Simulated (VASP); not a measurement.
**Zr₂ZnN₂: geometry relaxation (part 1 of 6)**

Zr₂ZnN₂ (5 atoms in the cell), computed with Kohn-Sham DFT of a periodic cell, PBE, VASP PAW PBE potentials, recommended, no spin polarisation (VASP 6.6.1).

The structure was made by swapping elements on the sites of another compound; it need not be a known phase. The run did not end well.

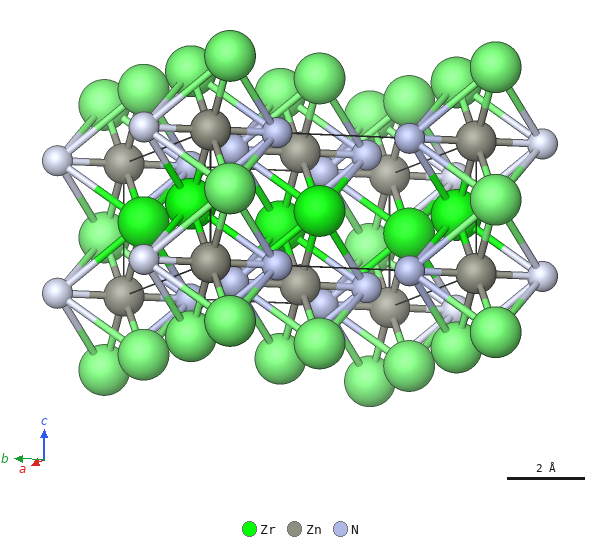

**Figure 1.** The starting structure (ball-and-stick view of the cell 2 times as large as that of the calculation, set on its symmetry axes, seen at an oblique angle; neighbours outside the cell are drawn fainter).

### INCAR
```
SYSTEM = Zr2ZnN2
ALGO = Fast
EDIFF = 1E-4
EDIFFG = -0.08
ENCUT = 520
GGA = PE
IBRION = 2
ISIF = 3
ISMEAR = 0
LASPH = .True.
LCHARG = .False.
LREAL = .False.
LWAVE = .False.
NELM = 60
NSW = 24
PREC = Normal
SIGMA = 0.15
```

### KPOINTS
```
k-points
0
Gamma
  3 3 4
  0 0 0
```

### POSCAR
```
Zr2ZnN2
1.0
    3.5980419800     -3.6467709800      0.0000000000
    3.5980419800      3.6467709800      0.0000000000
    0.0000000000      0.0000000000      3.4839019500
Zr Zn N
2 1 2
Direct
    0.2260000000      0.2260000000      0.5000000000
    0.7740000000      0.7740000000      0.5000000000
    0.0000000000      0.0000000000      0.0000000000
    0.7500000000      0.2500000000      0.0000000000
    0.2500000000      0.7500000000      0.0000000000
```

Launch command:
```bash
cat potpaw_PBE.64/Zr_sv/POTCAR potpaw_PBE.64/Zn/POTCAR potpaw_PBE.64/N/POTCAR > POTCAR
mpirun -np 1 vasp_std > vasp.out
```

### OSZICAR
```
N       E                     dE             d eps       ncg     rms          rms(c)
DAV:   1     0.506974124630E+03    0.50697E+03   -0.23952E+04   648   0.188E+03
DAV:   2     0.292539966455E+02   -0.47772E+03   -0.46838E+03   700   0.503E+02
DAV:   3    -0.291667006905E+02   -0.58421E+02   -0.57309E+02   965   0.156E+02
DAV:   4    -0.337622340933E+02   -0.45955E+01   -0.44513E+01  1008   0.342E+01
DAV:   5    -0.339987957704E+02   -0.23656E+00   -0.23120E+00   922   0.584E+00    0.209E+01
RMM:   6    -0.289791894220E+02    0.50196E+01   -0.45770E+01   816   0.274E+01    0.134E+01
RMM:   7    -0.273316732464E+02    0.16475E+01   -0.54045E+00   761   0.120E+01    0.571E+00
RMM:   8    -0.273254422181E+02    0.62310E-02   -0.29560E+00   846   0.860E+00    0.236E+00
RMM:   9    -0.274348766992E+02   -0.10943E+00   -0.12472E+00   963   0.374E+00    0.112E+00
RMM:  10    -0.274339285730E+02    0.94813E-03   -0.22850E-01   905   0.220E+00    0.101E+00
RMM:  11    -0.274430827740E+02   -0.91542E-02   -0.11936E-01   933   0.174E+00    0.362E-01
RMM:  12    -0.274477252364E+02   -0.46425E-02   -0.80812E-02   991   0.101E+00    0.206E-01
RMM:  13    -0.274512368998E+02   -0.35117E-02   -0.42846E-02   991   0.635E-01    0.120E-01
RMM:  14    -0.274531953656E+02   -0.19585E-02   -0.25349E-02   862   0.468E-01    0.101E-01
RMM:  15    -0.274544975054E+02   -0.13021E-02   -0.16650E-02   841   0.409E-01    0.223E-02
RMM:  16    -0.274556345673E+02   -0.11371E-02   -0.12770E-02   739   0.345E-01    0.253E-02
RMM:  17    -0.274564812908E+02   -0.84672E-03   -0.95404E-03   666   0.302E-01    0.966E-03
RMM:  18    -0.274571395003E+02   -0.65821E-03   -0.75361E-03   616   0.280E-01    0.139E-02
RMM:  19    -0.274577221454E+02   -0.58265E-03   -0.66825E-03   587   0.263E-01    0.212E-02
RMM:  20    -0.274581313562E+02   -0.40921E-03   -0.49960E-03   541   0.249E-01    0.193E-02
RMM:  21    -0.274585154629E+02   -0.38411E-03   -0.47166E-03   583   0.241E-01    0.230E-02
RMM:  22    -0.274587954564E+02   -0.27999E-03   -0.35868E-03   512   0.231E-01    0.199E-02
RMM:  23    -0.274590676776E+02   -0.27222E-03   -0.34914E-03   477   0.221E-01    0.271E-02
RMM:  24    -0.274592649701E+02   -0.19729E-03   -0.27219E-03   469   0.216E-01    0.255E-02
RMM:  25    -0.274594596385E+02   -0.19467E-03   -0.27206E-03   476   0.210E-01    0.298E-02
RMM:  26    -0.274595958087E+02   -0.13617E-03   -0.20814E-03   437   0.203E-01    0.280E-02
RMM:  27    -0.274597415175E+02   -0.14571E-03   -0.21872E-03   452   0.199E-01    0.328E-02
RMM:  28    -0.274598375689E+02   -0.96051E-04   -0.16516E-03   421   0.193E-01    0.310E-02
RMM:  29    -0.274599420594E+02   -0.10449E-03   -0.17556E-03   429   0.192E-01    0.356E-02
RMM:  30    -0.274600126773E+02   -0.70618E-04   -0.14129E-03   406   0.188E-01    0.343E-02
RMM:  31    -0.274600857981E+02   -0.73121E-04   -0.14715E-03   426   0.185E-01    0.378E-02
RMM:  32    -0.274601308514E+02   -0.45053E-04   -0.11676E-03   393   0.183E-01    0.362E-02
RMM:  33    -0.274601857697E+02   -0.54918E-04   -0.12752E-03   417   0.182E-01    0.394E-02
RMM:  34    -0.274602179713E+02   -0.32202E-04   -0.10403E-03   397   0.179E-01    0.382E-02
RMM:  35    -0.274602531145E+02   -0.35143E-04   -0.10846E-03   382   0.178E-01    0.415E-02
RMM:  36    -0.274602697908E+02   -0.16676E-04   -0.95803E-04   440   0.177E-01
   1 F= -.27460270E+02 E0= -.27447326E+02  d E =-.274603E+02
       N       E                     dE             d eps       ncg     rms          rms(c)
DAV:   1    -0.333274577376E+02   -0.58672E+01   -0.76006E+02   648   0.209E+02    0.152E+01
RMM:   2    -0.303840537525E+02    0.29434E+01   -0.32251E+01   752   0.444E+01    0.854E+00
RMM:   3    -0.293962880725E+02    0.98777E+00   -0.74211E+00   810   0.204E+01    0.374E+00
RMM:   4    -0.293842810980E+02    0.12007E-01   -0.22775E+00   904   0.106E+01    0.177E+00
RMM:   5    -0.294322051146E+02   -0.47924E-01   -0.75915E-01   990   0.514E+00    0.880E-01
RMM:   6    -0.294607085856E+02   -0.28503E-01   -0.35791E-01   996   0.291E+00    0.318E-01
RMM:   7    -0.294759810083E+02   -0.15272E-01   -0.19068E-01  1029   0.196E+00    0.210E-01
RMM:   8    -0.294862885504E+02   -0.10308E-01   -0.11543E-01  1040   0.138E+00    0.830E-02
RMM:   9    -0.294940895452E+02   -0.78010E-02   -0.85846E-02   968   0.113E+00    0.715E-02
RMM:  10    -0.294999561454E+02   -0.58666E-02   -0.65675E-02   847   0.966E-01    0.390E-02
RMM:  11    -0.295046287173E+02   -0.46726E-02   -0.52599E-02   784   0.871E-01    0.469E-02
RMM:  12    -0.295087434514E+02   -0.41147E-02   -0.46672E-02   702   0.807E-01    0.412E-02
RMM:  13    -0.295120689789E+02   -0.33255E-02   -0.38286E-02   710   0.773E-01    0.727E-02
RMM:  14    -0.295150796401E+02   -0.30107E-02   -0.35841E-02   678   0.748E-01    0.208E-02
RMM:  15    -0.295174497408E+02   -0.23701E-02   -0.28475E-02   595   0.702E-01    0.468E-02
RMM:  16    -0.295197709578E+02   -0.23212E-02   -0.28075E-02   605   0.678E-01    0.272E-02
RMM:  17    -0.295215726961E+02   -0.18017E-02   -0.22613E-02   549   0.653E-01    0.546E-02
RMM:  18    -0.295234053392E+02   -0.18326E-02   -0.23024E-02   627   0.646E-01    0.302E-02
RMM:  19    -0.295247877401E+02   -0.13824E-02   -0.18265E-02   581   0.624E-01    0.559E-02
RMM:  20    -0.295262305872E+02   -0.14428E-02   -0.18971E-02   516   0.604E-01    0.358E-02
RMM:  21    -0.295273098131E+02   -0.10792E-02   -0.15223E-02   524   0.592E-01    0.570E-02
RMM:  22    -0.295284698377E+02   -0.11600E-02   -0.16047E-02   491   0.577E-01    0.386E-02
RMM:  23    -0.295293111409E+02   -0.84130E-03   -0.12786E-02   459   0.568E-01    0.598E-02
RMM:  24    -0.295302483481E+02   -0.93721E-03   -0.13832E-02   474   0.559E-01    0.428E-02
RMM:  25    -0.295309098804E+02   -0.66153E-03   -0.10975E-02   451   0.549E-01    0.613E-02
RMM:  26    -0.295316703240E+02   -0.76044E-03   -0.12038E-02   437   0.540E-01    0.475E-02
RMM:  27    -0.295321841458E+02   -0.51382E-03   -0.95820E-03   442   0.535E-01    0.632E-02
RMM:  28    -0.295327882769E+02   -0.60413E-03   -0.10506E-02   433   0.526E-01    0.521E-02
RMM:  29    -0.295331804560E+02   -0.39218E-03   -0.83761E-03   426   0.521E-01    0.670E-02
RMM:  30    -0.295336608508E+02   -0.48039E-03   -0.93451E-03   435   0.514E-01    0.565E-02
RMM:  31    -0.295339451901E+02   -0.28434E-03   -0.73704E-03   404   0.509E-01    0.692E-02
RMM:  32    -0.295343149412E+02   -0.36975E-03   -0.83370E-03   423   0.505E-01    0.611E-02
RMM:  33    -0.295345122242E+02   -0.19728E-03   -0.66206E-03   424   0.502E-01    0.731E-02
RMM:  34    -0.295347878859E+02   -0.27566E-03   -0.75118E-03   416   0.496E-01    0.655E-02
RMM:  35    -0.295348970616E+02   -0.10918E-03   -0.58843E-03   408   0.493E-01    0.756E-02
RMM:  36    -0.295350811123E+02   -0.18405E-03   -0.67725E-03   409   0.491E-01    0.693E-02
RMM:  37    -0.295351159435E+02   -0.34831E-04   -0.53385E-03   413   0.489E-01    0.785E-02
RMM:  38    -0.295352156804E+02   -0.99737E-04   -0.61290E-03   392   0.485E-01    0.724E-02
RMM:  39    -0.295351731529E+02    0.42527E-04   -0.48067E-03   410   0.486E-01    0.808E-02
RMM:  40    -0.295351967879E+02   -0.23635E-04   -0.56275E-03   400   0.483E-01    0.751E-02
RMM:  41    -0.295350778177E+02    0.11897E-03   -0.43103E-03   405   0.482E-01    0.833E-02
RMM:  42    -0.295350176701E+02    0.60148E-04   -0.51007E-03   409   0.481E-01    0.779E-02
RMM:  43    -0.295348232717E+02    0.19440E-03   -0.38897E-03   393   0.480E-01    0.848E-02
RMM:  44    -0.295346762426E+02    0.14703E-03   -0.46028E-03   411   0.480E-01    0.805E-02
RMM:  45    -0.295343975448E+02    0.27870E-03   -0.34644E-03   396   0.480E-01    0.872E-02
RMM:  46    -0.295341586983E+02    0.23885E-03   -0.41333E-03   401   0.480E-01    0.820E-02
RMM:  47    -0.295337859583E+02    0.37274E-03   -0.30027E-03   395   0.479E-01    0.882E-02
RMM:  48    -0.295334432784E+02    0.34268E-03   -0.36410E-03   417   0.481E-01    0.830E-02
RMM:  49    -0.295329738962E+02    0.46938E-03   -0.26150E-03   394   0.482E-01    0.898E-02
RMM:  50    -0.295325137601E+02    0.46014E-03   -0.30849E-03   399   0.482E-01    0.845E-02
RMM:  51    -0.295319281090E+02    0.58565E-03   -0.21528E-03   406   0.485E-01    0.902E-02
RMM:  52    -0.295313339296E+02    0.59418E-03   -0.24841E-03   387   0.484E-01    0.859E-02
RMM:  53    -0.295306108052E+02    0.72312E-03   -0.16105E-03   412   0.487E-01    0.915E-02
RMM:  54    -0.295298604358E+02    0.75037E-03   -0.18203E-03   389   0.487E-01    0.866E-02
RMM:  55    -0.295289743146E+02    0.88612E-03   -0.96668E-04   400   0.490E-01    0.924E-02
RMM:  56    -0.295280348246E+02    0.93949E-03   -0.10197E-03   395   0.490E-01    0.880E-02
RMM:  57    -0.295269772436E+02    0.10576E-02   -0.25204E-04   531   0.498E-01    0.102E-01
RMM:  58    -0.295257959569E+02    0.11813E-02   -0.56440E-05   446   0.495E-01    0.918E-02
RMM:  59    -0.295244561691E+02    0.13398E-02    0.84299E-04   477   0.499E-01    0.931E-02
RMM:  60    -0.295229965957E+02    0.14596E-02    0.11831E-03   453   0.502E-01
   2 F= -.29522997E+02 E0= -.29508787E+02  d E =-.206273E+01
       N       E                     dE             d eps       ncg     rms          rms(c)
DAV:   1    -0.303037734973E+02   -0.77932E+00   -0.11302E+02   676   0.845E+01    0.633E+00
RMM:   2    -0.297687413818E+02    0.53503E+00   -0.39623E+00   752   0.166E+01    0.356E+00
RMM:   3    -0.295746216086E+02    0.19412E+00   -0.11355E+00   794   0.719E+00    0.118E+00
RMM:   4    -0.295907277515E+02   -0.16106E-01   -0.41687E-01   911   0.394E+00    0.597E-01
RMM:   5    -0.295991829668E+02   -0.84552E-02   -0.12297E-01   992   0.180E+00    0.272E-01
RMM:   6    -0.296044624478E+02   -0.52795E-02   -0.67190E-02   962   0.114E+00    0.146E-01
RMM:   7    -0.296068992918E+02   -0.24368E-02   -0.35740E-02   945   0.787E-01    0.563E-02
RMM:   8    -0.296086243189E+02   -0.17250E-02   -0.23353E-02   866   0.534E-01    0.357E-02
RMM:   9    -0.296095732383E+02   -0.94892E-03   -0.15878E-02   741   0.436E-01    0.156E-02
RMM:  10    -0.296101369150E+02   -0.56368E-03   -0.12262E-02   667   0.388E-01    0.112E-02
RMM:  11    -0.296102569355E+02   -0.12002E-03   -0.82214E-03   617   0.361E-01    0.127E-02
RMM:  12    -0.296101963581E+02    0.60577E-04   -0.69227E-03   549   0.342E-01    0.671E-03
RMM:  13    -0.296097511466E+02    0.44521E-03   -0.35935E-03   508   0.329E-01    0.115E-02
RMM:  14    -0.296092082630E+02    0.54288E-03   -0.32395E-03   500   0.320E-01    0.191E-02
RMM:  15    -0.296082771862E+02    0.93108E-03   -0.16209E-04   528   0.314E-01    0.148E-02
RMM:  16    -0.296072790272E+02    0.99816E-03   -0.31782E-04   485   0.307E-01    0.156E-02
RMM:  17    -0.296058755151E+02    0.14035E-02    0.29203E-03   420   0.298E-01    0.179E-02
RMM:  18    -0.296043886845E+02    0.14868E-02    0.25770E-03   460   0.299E-01    0.182E-02
RMM:  19    -0.296024621263E+02    0.19266E-02    0.59239E-03   420   0.295E-01    0.197E-02
RMM:  20    -0.296004072039E+02    0.20549E-02    0.57969E-03   400   0.294E-01    0.223E-02
RMM:  21    -0.295978418252E+02    0.25654E-02    0.94885E-03   404   0.292E-01    0.246E-02
RMM:  22    -0.295950475640E+02    0.27943E-02    0.99822E-03   374   0.293E-01    0.267E-02
RMM:  23    -0.295916546015E+02    0.33930E-02    0.14139E-02   409   0.294E-01    0.293E-02
RMM:  24    -0.295878308223E+02    0.38238E-02    0.16139E-02   361   0.296E-01    0.317E-02
RMM:  25    -0.295833112456E+02    0.45196E-02    0.20616E-02   391   0.298E-01    0.343E-02
RMM:  26    -0.295779500414E+02    0.53612E-02    0.26026E-02   389   0.302E-01    0.374E-02
RMM:  27    -0.295718487460E+02    0.61013E-02    0.30016E-02   367   0.303E-01    0.413E-02
RMM:  28    -0.295640149874E+02    0.78338E-02    0.43343E-02   428   0.312E-01    0.473E-02
RMM:  29    -0.295556509253E+02    0.83641E-02    0.43698E-02   378   0.311E-01    0.533E-02
RMM:  30    -0.295435612062E+02    0.12090E-01    0.75571E-02   420   0.323E-01    0.638E-02
RMM:  31    -0.295320617727E+02    0.11499E-01    0.61874E-02   378   0.324E-01    0.705E-02
RMM:  32    -0.295123573541E+02    0.19704E-01    0.13692E-01   364   0.336E-01    0.863E-02
RMM:  33    -0.294976871700E+02    0.14670E-01    0.73568E-02   374   0.342E-01    0.961E-02
RMM:  34    -0.294645207763E+02    0.33166E-01    0.25055E-01   368   0.356E-01    0.123E-01
RMM:  35    -0.294536134108E+02    0.10907E-01    0.49910E-03   364   0.366E-01    0.127E-01
RMM:  36    -0.294006428203E+02    0.52971E-01    0.42374E-01   357   0.381E-01    0.170E-01
RMM:  37    -0.294226419677E+02   -0.21999E-01   -0.36695E-01   362   0.396E-01    0.144E-01
RMM:  38    -0.293642892759E+02    0.58353E-01    0.47024E-01   358   0.394E-01    0.193E-01
RMM:  39    -0.293431063798E+02    0.21183E-01    0.48591E-02   354   0.407E-01    0.206E-01
RMM:  40    -0.292368648485E+02    0.10624E+00    0.88773E-01   374   0.428E-01    0.289E-01
RMM:  41    -0.291423353327E+02    0.94530E-01    0.67839E-01   351   0.464E-01    0.351E-01
RMM:  42    -0.289203149527E+02    0.22202E+00    0.19013E+00   359   0.498E-01    0.520E-01
RMM:  43    -0.286047254176E+02    0.31559E+00    0.26279E+00   399   0.604E-01    0.744E-01
RMM:  44    -0.281789232038E+02    0.42580E+00    0.35031E+00   413   0.872E-01    0.116E+00
RMM:  45    -0.280372035399E+02    0.14172E+00    0.52651E-01   393   0.368E-01    0.220E-01
RMM:  46    -0.280671593061E+02   -0.29956E-01    0.13249E-02   454   0.364E-01    0.218E-01
RMM:  47    -0.280751785056E+02   -0.80192E-02   -0.70182E-02   438   0.282E-01    0.221E-01
RMM:  48    -0.280731668235E+02    0.20117E-02    0.23558E-02   360   0.238E-01    0.222E-01
RMM:  49    -0.280744743038E+02   -0.13075E-02   -0.18964E-03   357   0.221E-01    0.223E-01
RMM:  50    -0.280744873591E+02   -0.13055E-04   -0.95789E-04   344   0.213E-01
   3 F= -.28074487E+02 E0= -.28058546E+02  d E =-.614218E+00
       N       E                     dE             d eps       ncg     rms          rms(c)
DAV:   1    -0.303274789413E+02   -0.22530E+01   -0.10160E+02   675   0.787E+01    0.444E+00
RMM:   2    -0.305337001713E+02   -0.20622E+00   -0.45139E+00   754   0.158E+01    0.148E+00
RMM:   3    -0.305673574642E+02   -0.33657E-01   -0.76763E-01   828   0.586E+00    0.106E+00
RMM:   4    -0.305792807134E+02   -0.11923E-01   -0.20562E-01   926   0.264E+00    0.617E-01
RMM:   5    -0.305832615497E+02   -0.39808E-02   -0.54165E-02   937   0.136E+00    0.295E-01
RMM:   6    -0.305859590716E+02   -0.26975E-02   -0.30349E-02   979   0.753E-01    0.598E-02
RMM:   7    -0.305872346139E+02   -0.12755E-02   -0.14350E-02   903   0.469E-01    0.543E-02
RMM:   8    -0.305881022079E+02   -0.86759E-03   -0.93274E-03   782   0.317E-01    0.194E-02
RMM:   9    -0.305885788085E+02   -0.47660E-03   -0.54200E-03   653   0.249E-01    0.178E-02
RMM:  10    -0.305888948799E+02   -0.31607E-03   -0.38512E-03   587   0.214E-01    0.547E-03
RMM:  11    -0.305891020066E+02   -0.20713E-03   -0.27528E-03   535   0.195E-01    0.877E-03
RMM:  12    -0.305892389500E+02   -0.13694E-03   -0.20977E-03   486   0.183E-01    0.375E-03
RMM:  13    -0.305893292054E+02   -0.90255E-04   -0.16285E-03   446   0.172E-01    0.679E-03
RMM:  14    -0.305893730741E+02   -0.43869E-04   -0.12020E-03   418   0.168E-01    0.548E-03
RMM:  15    -0.305894064015E+02   -0.33327E-04   -0.11512E-03   428   0.165E-01    0.888E-03
RMM:  16    -0.305893970895E+02    0.93121E-05   -0.73775E-04   390   0.160E-01
   4 F= -.30589397E+02 E0= -.30572687E+02  d E =-.251491E+01
       N       E                     dE             d eps       ncg     rms          rms(c)
DAV:   1    -0.300669535920E+02    0.52245E+00   -0.92855E+02   648   0.231E+02    0.163E+01
RMM:   2    -0.318688383607E+02   -0.18019E+01   -0.39388E+01   735   0.509E+01    0.418E+00
RMM:   3    -0.323833425534E+02   -0.51450E+00   -0.80108E+00   842   0.210E+01    0.358E+00
RMM:   4    -0.324558995851E+02   -0.72557E-01   -0.18435E+00   922   0.882E+00    0.233E+00
RMM:   5    -0.324871418299E+02   -0.31242E-01   -0.70436E-01   950   0.495E+00    0.884E-01
RMM:   6    -0.325107263293E+02   -0.23584E-01   -0.26888E-01  1014   0.248E+00    0.483E-01
RMM:   7    -0.325226077575E+02   -0.11881E-01   -0.11483E-01  1050   0.165E+00    0.221E-01
RMM:   8    -0.325291745577E+02   -0.65668E-02   -0.70108E-02   986   0.127E+00    0.797E-02
RMM:   9    -0.325330964960E+02   -0.39219E-02   -0.46628E-02   933   0.106E+00    0.445E-02
RMM:  10    -0.325361871864E+02   -0.30907E-02   -0.35261E-02   853   0.880E-01    0.376E-02
RMM:  11    -0.325383414956E+02   -0.21543E-02   -0.25719E-02   764   0.778E-01    0.518E-02
RMM:  12    -0.325401101962E+02   -0.17687E-02   -0.21917E-02   696   0.717E-01    0.575E-02
RMM:  13    -0.325414301337E+02   -0.13199E-02   -0.17795E-02   675   0.674E-01    0.564E-02
RMM:  14    -0.325424792519E+02   -0.10491E-02   -0.15226E-02   632   0.638E-01    0.521E-02
RMM:  15    -0.325433107258E+02   -0.83147E-03   -0.12857E-02   599   0.623E-01    0.671E-02
RMM:  16    -0.325442325675E+02   -0.92184E-03   -0.13408E-02   631   0.616E-01    0.865E-02
RMM:  17    -0.325447963264E+02   -0.56376E-03   -0.10489E-02   532   0.581E-01    0.939E-02
RMM:  18    -0.325452668437E+02   -0.47052E-03   -0.98879E-03   513   0.565E-01    0.887E-02
RMM:  19    -0.325456698112E+02   -0.40297E-03   -0.88140E-03   592   0.566E-01    0.110E-01
RMM:  20    -0.325460685695E+02   -0.39876E-03   -0.89406E-03   554   0.550E-01    0.114E-01
RMM:  21    -0.325464033326E+02   -0.33476E-03   -0.73755E-03   589   0.561E-01    0.154E-01
RMM:  22    -0.325462932241E+02    0.11011E-03   -0.66749E-03   512   0.550E-01    0.110E-01
RMM:  23    -0.325464858472E+02   -0.19262E-03   -0.91071E-03   622   0.559E-01    0.822E-02
RMM:  24    -0.325465278916E+02   -0.42044E-04   -0.59985E-03   510   0.520E-01    0.766E-02
RMM:  25    -0.325465897050E+02   -0.61813E-04   -0.65237E-03   489   0.510E-01    0.768E-02
RMM:  26    -0.325465073249E+02    0.82380E-04   -0.54792E-03   566   0.523E-01    0.739E-02
RMM:  27    -0.325464865680E+02    0.20757E-04   -0.60337E-03   500   0.504E-01    0.665E-02
RMM:  28    -0.325464252481E+02    0.61320E-04   -0.55622E-03   447   0.497E-01    0.762E-02
RMM:  29    -0.325463184620E+02    0.10679E-03   -0.53117E-03   414   0.493E-01    0.694E-02
RMM:  30    -0.325462318415E+02    0.86620E-04   -0.56333E-03   463   0.489E-01    0.777E-02
RMM:  31    -0.325461545024E+02    0.77339E-04   -0.56158E-03   534   0.507E-01    0.790E-02
RMM:  32    -0.325460027823E+02    0.15172E-03   -0.53271E-03   477   0.492E-01    0.797E-02
RMM:  33    -0.325457639971E+02    0.23879E-03   -0.44819E-03   403   0.478E-01    0.724E-02
RMM:  34    -0.325455457646E+02    0.21823E-03   -0.49099E-03   425   0.479E-01    0.841E-02
RMM:  35    -0.325452134921E+02    0.33227E-03   -0.40805E-03   461   0.486E-01    0.723E-02
RMM:  36    -0.325449601620E+02    0.25333E-03   -0.50539E-03   368   0.477E-01    0.784E-02
RMM:  37    -0.325446204106E+02    0.33975E-03   -0.41777E-03   349   0.477E-01    0.712E-02
```

Timing: the PBE cell relaxation behind this (5 atoms in its input) lasted 6.8 min of wall time on one MPI rank of Intel Xeon 6975P-C (Granite Rapids). The host was shared with other jobs, which can slow a run.
